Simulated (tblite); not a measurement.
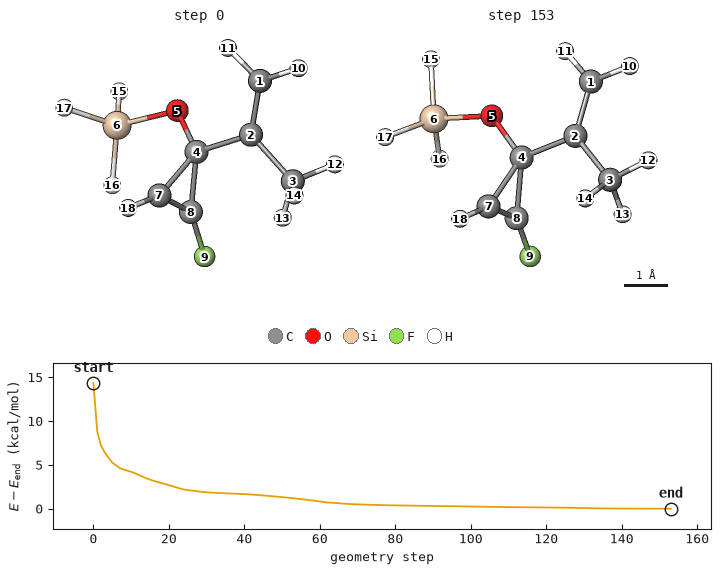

First and last geometry of a relaxation of C₆H₉FOSi, with the history of the run. Style: ball-and-stick. Shown at a tilt.

The calculation used GFN2-xTB geometry optimisation, gas phase in tblite 0.8.0. 

Q: Read the history and describe the run.

A: It converged. Over 153 geometry steps the energy falls by 14.3 kcal/mol. H15 moves most after the best rigid fit: 1.22 Å. Largest moves by element: H 1.22 Å, C 0.66 Å, O 0.27 Å, Si 0.23 Å, F 0.16 Å. Near-neighbour distances that change, for instance: O5–Si6 1.685 → 1.621 Å, C4–C7 1.475 → 1.530 Å, C7–C8 1.341 → 1.299 Å, C8–F9 1.361 → 1.321 Å. Bond angles that change, for instance: C4–O5–Si6 116.7° → 131.6°, H15–Si6–H16 105.3° → 113.4°, O5–Si6–H15 106.8° → 98.9°. Among other motions, torsion angles change about C2–C3 by about 45°, C2–C4 by about 30°, O5–Si6 by about 25°. Cost: 2 s on 1 thread of Arm Neoverse N1 (shared host).

```
step  E − E(0), kcal/mol
   0                0.00
   1               -5.52
   2               -7.13
   3               -7.91
   4               -8.53
   5               -9.08
   6               -9.40
   7               -9.71
   8               -9.87
   9              -10.00
  10              -10.13
  18              -11.41
  25              -12.22
  33              -12.54
  40              -12.67
  48              -12.94
  55              -13.23
  63              -13.65
  70              -13.85
  78              -13.95
  85              -14.00
  93              -14.04
 100              -14.10
 108              -14.15
 115              -14.16
 123              -14.21
 130              -14.28
 138              -14.32
 145              -14.34
 153              -14.35
```
